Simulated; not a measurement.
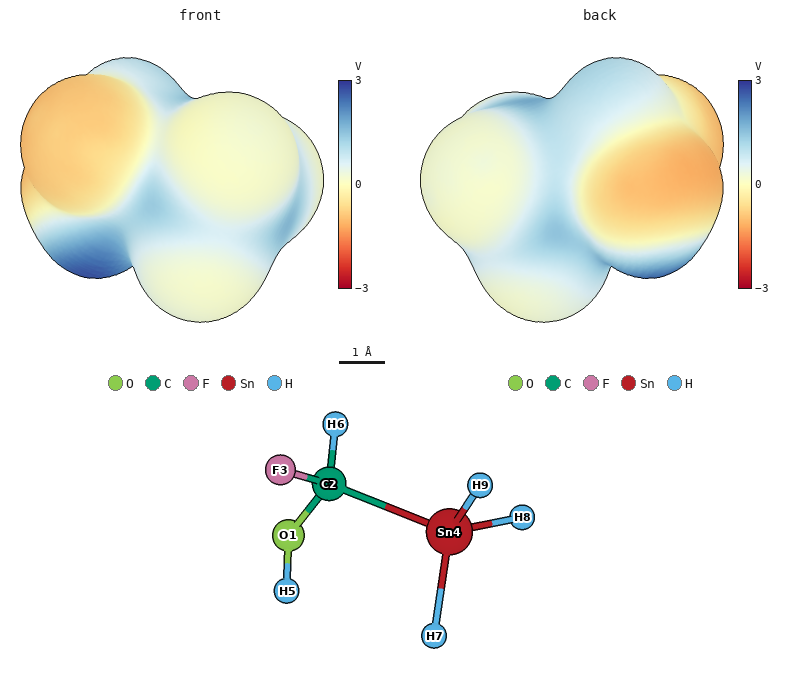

CH5FOSn (SMILES O[CH](F)[SnH3]). The molecular electrostatic potential painted on the density surface at 0.002 e/bohr³, seen from the front and from behind; red is negative and blue positive. The bare structure is drawn below in the same view.

Geometry: PBE0-D4/def2-TZVP; core potentials replace the inner electrons of Sn.

These are results of RKS PBE0-D4/def2-TZVPP, not measurements.

```xyz
9

O     1.3058    0.8415   -1.0426
C     0.5378    0.8557    0.0974
F    -0.3508    1.9261    0.0629
Sn   -0.6336   -0.9739    0.4066
H     0.7664    0.5813   -1.7962
H     1.2251    1.0454    0.9244
H    -1.2014   -1.4094   -1.1482
H     0.3779   -2.2076    1.0115
H    -1.9386   -0.7053    1.4671
```

> Describe the electrostatic potential map.

The most negative region (about −1.2 V, or −28 kcal/mol for a unit charge) lies over O1, the most positive (about +2.7 V, or +62 kcal/mol for a unit charge) over H5. O1 is a likely acceptor of a hydrogen bond.

The PBE0-D4/def2-TZVPP single point behind this (9 atoms in its input) took 1.9 s of wall time on 4 threads of Arm Neoverse V2. Launch command: `dft run in.yaml --threads 4 --pin off --events-out ev --progress --plain --max-ram 10444MiB`. The host was shared with other jobs. The program was a development build.
